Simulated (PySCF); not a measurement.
## Single-point calculation, with input and output: TiNCl

System: TiNCl.
Method: RKS-based PBE0, Ti def2-TZVP, N def2-TZVP, Cl def2-TZVP; non-relativistic Hamiltonian; density fitting (PySCF 2.14.0).

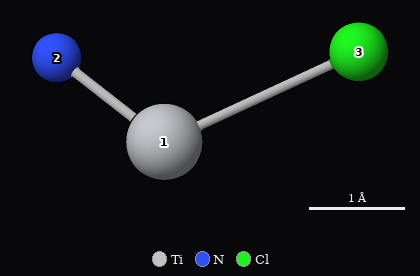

*The structure (ball-and-stick view, seen at a tilt; atoms are numbered from 1 in the order of the input). Sticks mark near contacts.*

Bond lengths as drawn: Cl–Ti 2.27 Å and N–Ti 1.55 Å.

### The input
```python
from pyscf import gto, scf, dft
mol = gto.M(atom='''
Ti    -0.511715     0.000000    -0.538513
N     -1.836332     0.000000     0.256854
Cl     1.436657     0.000000     0.635041''',
    basis={'Ti': 'def2-TZVP', 'N': 'def2-TZVP', 'Cl': 'def2-TZVP'},
    charge=0, spin=0)
mf = dft.RKS(mol, xc='PBE0')
mf.grids.atom_grid = (50, 194)
aux = {'Ti': 'def2-universal-JKFIT', 'N': 'def2-universal-JKFIT', 'Cl': 'def2-universal-JKFIT'}
mf = mf.density_fit(auxbasis=aux)
mf.conv_tol = 1e-08
mf.diis_space = 10
mf.max_cycle = 60
mf.init_guess = 'minao'
mf.verbose = 4
mf.kernel()
```

The script is an equivalent of the set-up of the self-consistent field. The run itself was carried out by a driver, which started from the orbitals of the step before it where there was one and computed the further properties.

Run as:
```bash
OMP_NUM_THREADS=2 python axn.py task.json out
```

### The program's output
```
init E= -1363.96826731803
  HOMO = -0.347729835241942  LUMO = -0.158371241811272  gap/eV = 5.15271
cycle= 1 E= -1363.72842501681  delta_E= 0.24  |g|=  1.2  |ddm|=  2.3
  HOMO = -0.259006638845455  LUMO = -0.246734602597376  gap/eV = 0.33394
cycle= 2 E= -1355.94962805989  delta_E= 7.78  |g|= 6.45  |ddm|= 2.77
  HOMO = -0.154679272541294  LUMO = -0.0898096838728945  gap/eV = 1.76519
cycle= 3 E= -1363.51059700829  delta_E= -7.56  |g|=  1.6  |ddm|= 2.21
  HOMO = -0.254395766800508  LUMO = -0.107741161702051  gap/eV = 3.99068
cycle= 4 E= -1364.02468129812  delta_E= -0.514  |g|= 0.219  |ddm|= 0.74
  HOMO = -0.251650075720829  LUMO = -0.0968040748320412  gap/eV = 4.21357
cycle= 5 E= -1364.02882891758  delta_E= -0.00415  |g|=  0.2  |ddm|= 0.253
  HOMO = -0.255492825944731  LUMO = -0.0960830224102432  gap/eV = 4.33776
cycle= 6 E= -1364.03619069901  delta_E= -0.00736  |g|= 0.0596  |ddm|= 0.0835
  HOMO = -0.260612725640602  LUMO = -0.0969617011275661  gap/eV = 4.45317
cycle= 7 E= -1364.03691100482  delta_E= -0.00072  |g|= 0.0112  |ddm|= 0.0261
  HOMO = -0.261356678200202  LUMO = -0.0970776057268426  gap/eV = 4.47026
cycle= 8 E= -1364.03693603384  delta_E= -2.5e-05  |g|= 0.00101  |ddm|= 0.0056
  HOMO = -0.26134218142662  LUMO = -0.0970256710567484  gap/eV = 4.47128
cycle= 9 E= -1364.03693638273  delta_E= -3.49e-07  |g|= 0.000221  |ddm|= 0.00097
  HOMO = -0.261348772490381  LUMO = -0.0970223698494313  gap/eV = 4.47155
cycle= 10 E= -1364.0369364236  delta_E= -4.09e-08  |g|= 6.53e-05  |ddm|= 0.000431
  HOMO = -0.261342920302363  LUMO = -0.0970165822617014  gap/eV = 4.47155
cycle= 11 E= -1364.03693642915  delta_E= -5.56e-09  |g|= 4.38e-05  |ddm|= 0.000205
  HOMO = -0.261343137558741  LUMO = -0.097021155618409  gap/eV = 4.47143
```

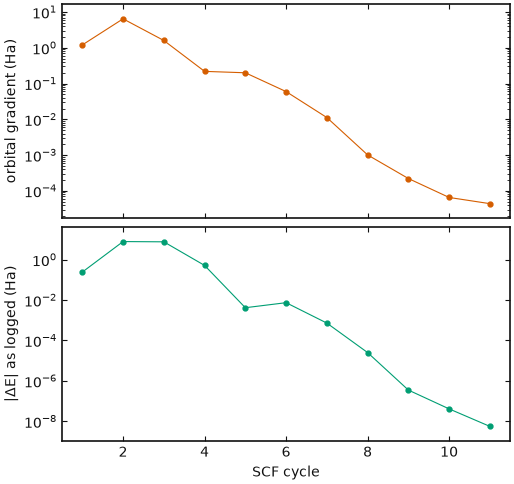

*Convergence of the self-consistent field: orbital gradient and size of the energy change against the SCF cycle.*

The residual comes down, with one marked jump up, by a factor of about 5, at step 2.

```
Extra cycle  E= -1364.0369364239  delta_E= 5.26e-09  |g|= 0.000177  |ddm|= 8.71e-05
converged SCF energy = -1364.0369364239
```

### Results in brief

| quantity | value |
| --- | --- |
| outcome | converged |
| SCF energy | −1364.036936 hartree |
| hardware | 2 threads of Intel Xeon (Sapphire Rapids), 64 GiB of memory available, shared host |
| wall time | 4.1 s (CPU time 8.2 s) |
| peak memory | 0.36 GiB |
